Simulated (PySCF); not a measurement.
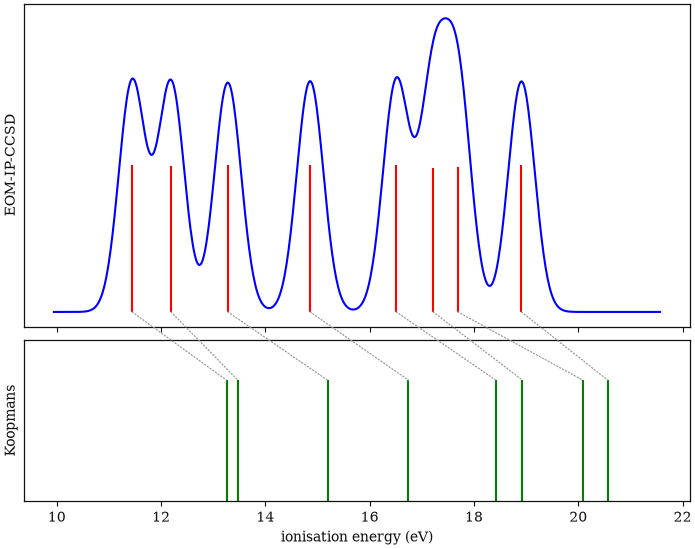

Valence photoelectron lines of CH₂O₃, SMILES O=C(O)O: vertical EOM-IP-CCSD/aug-cc-pVDZ (frozen core, PySCF 2.14.0, at a PBE0-D3(BJ)/def2-SVP geometry (no frequency check); 8 lines, one for each of the 8 highest orbitals, so a line of a deeper orbital can be missing among them) above, Hartree-Fock orbital energies with the sign turned below, non-relativistic; dotted lines join each line to its leading orbital. Stick heights are one-hole weights (summed over degenerate lines), not cross-sections; Gaussian width 0.60 eV.

> Do correlation and relaxation change the order of the lines?

Not among these holes, which come in the order of the orbitals, HOMO, HOMO−1, HOMO−2, HOMO−3, HOMO−4, HOMO−5, HOMO−6, HOMO−7.

> List the lines.

```tsv
hole	EOM-IP-CCSD (eV)	Koopmans (eV)	one-hole weight
HOMO	11.44	13.26	0.95
HOMO-1	12.19	13.47	0.94
HOMO-2	13.28	15.19	0.95
HOMO-3	14.86	16.74	0.95
HOMO-4	16.51	18.42	0.95
HOMO-5	17.22	18.93	0.93
HOMO-6	17.69	20.09	0.94
HOMO-7	18.91	20.57	0.95
```

Caveats: small basis, so the lines can lie some tenths of an eV too low.

Time and hardware: the PySCF run behind this (6 atoms in its input) took 9.1 min (wall time) on one thread of Arm Neoverse V1, with a peak memory of 1.5 GiB. The host was shared with other jobs, which can slow a run.
